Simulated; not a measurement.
**C3H6Cl2Si: density, localisation and related maps**

The calculation's input:

```
crystal:
  periodic: [false, false, false]
  atoms:
    - { symbol: C, position_ang: [-0.7994, -0.8845, 1.3244] }
    - { symbol: Si, position_ang: [0.3419, 0.4498, 0.7271] }
    - { symbol: Cl, position_ang: [2.2306, -0.0172, 1.2808] }
    - { symbol: C, position_ang: [0.5372, -0.0908, -1.498] }
    - { symbol: C, position_ang: [0.2155, 1.1945, -0.8819] }
    - { symbol: Cl, position_ang: [-1.3302, 1.9841, -1.2591] }
    - { symbol: H, position_ang: [-0.5632, -1.826, 0.9244] }
    - { symbol: H, position_ang: [-1.8296, -0.5908, 0.9854] }
    - { symbol: H, position_ang: [-0.8454, -0.8878, 2.4472] }
    - { symbol: H, position_ang: [1.471, -0.5051, -1.4749] }
    - { symbol: H, position_ang: [-0.3323, -0.8491, -1.4835] }
    - { symbol: H, position_ang: [0.9807, 1.9675, -1.0578] }
basis:
  gaussian: { orbitals: def2-SVP }
hamiltonian:
  xc: pbe
relax:
  f_tol: 0.02
  max_steps: 50
output:
  orbitals: {}
```

Command:

```sh
dft run input.yaml --threads 2 --pin off --max-ram 3072MiB --backend cpu --events-out ev --progress --plain --runs-dir out
```

The fields are those of the run's last geometry, not of the input's.

Level of theory: RKS PBE/def2-SVP.

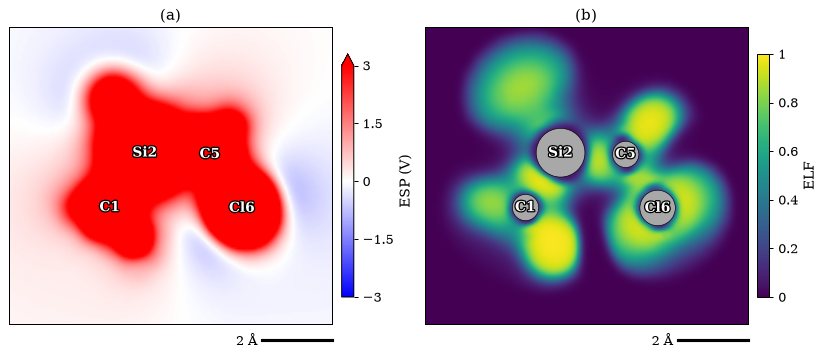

Figure 1. (a) molecular electrostatic potential; (b) electron localisation function on the plane of atoms C1, Si2 and C5. Grey discs cover the atomic cores in the ELF map.

**Interpret the plot.**

Atoms in the plane: C, Si and Cl.
C–Cl (1.79 Å): the ELF peaks at about 0.85 between the atoms: a shared electron pair.
C–Si (1.87 Å): the ELF peaks at about 0.95 between the atoms (a shared electron pair).
The ELF also peaks beside Cl6 and Cl3, away from the bonds: lone-pair regions.
In this plane, outside the dense part of the molecule, the potential is most negative (−0.7 V) near Cl6.

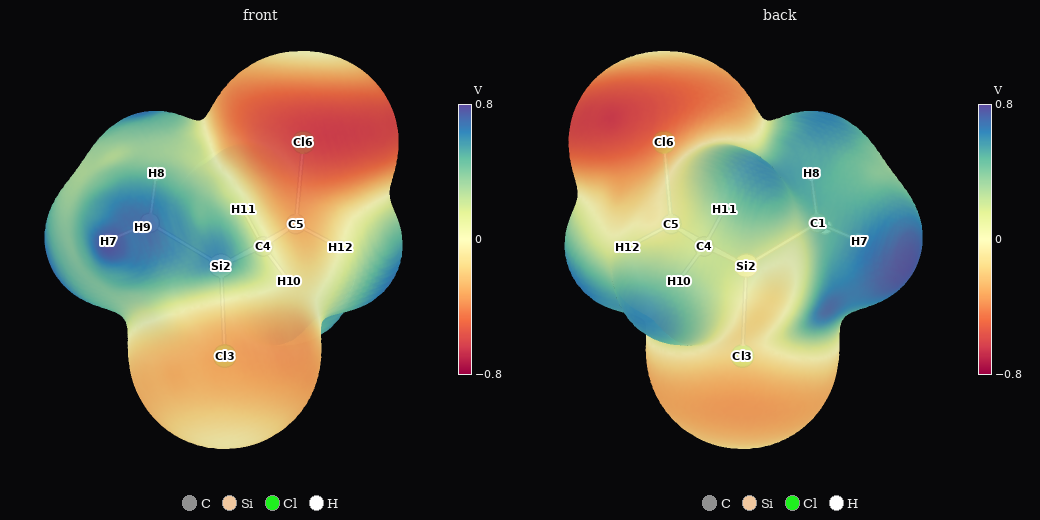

Figure 2. The molecular electrostatic potential painted on the density surface at 0.001 e/bohr³, seen from the front and from behind; red is negative and blue positive.

**Describe the electrostatic potential map.**

The most negative region (about −0.6 V) lies over Cl6, the most positive (about +0.8 V) over H7 and H9.

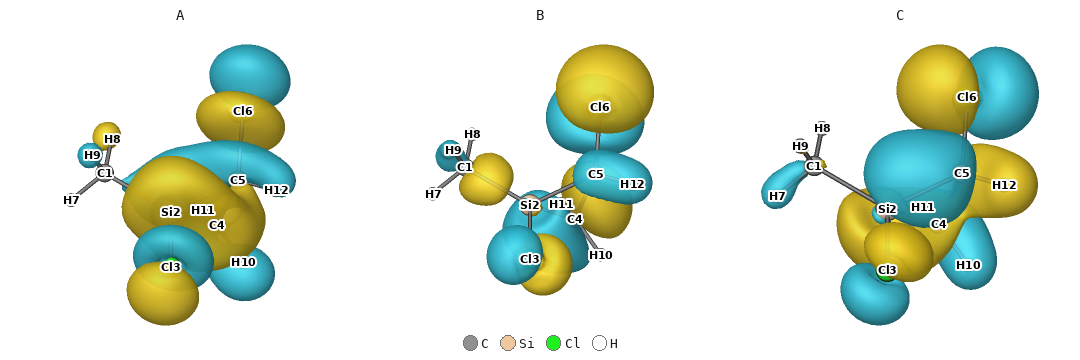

Figure 3. Three frontier orbitals at ±0.08 Å⁻³ᐟ² (yellow and cyan are the two phases), in no order.

**Order the three orbitals by energy and name them.**

B is the HOMO−1 (−6.46 eV). By Hirshfeld shares it lies mainly on Cl6 (about 50 %), C4 (about 20 %), C5 (about 10 %), Si2 (about 5 %) and Cl3 (about 5 %). C is the HOMO (−5.59 eV). It lies mainly on Cl6 (about 25 %), C5 (about 20 %), Si2 (about 20 %), C4 (about 15 %) and Cl3 (about 5 %). A is the LUMO (−0.78 eV). It lies mainly on Si2 (about 25 %), Cl6 (about 20 %), C5 (about 20 %), Cl3 (about 15 %) and C4 (about 5 %).

**What is the HOMO–LUMO gap?**

4.81 eV between the orbital energies.

Time and hardware: the PBE/def2-SVP relaxation behind this (12 atoms in its input) took 30 s of wall time on 2 threads of Intel Xeon Platinum 8488C (Sapphire Rapids), with a peak memory of 0.2 GiB. The host was shared with other jobs. The program was a development build.
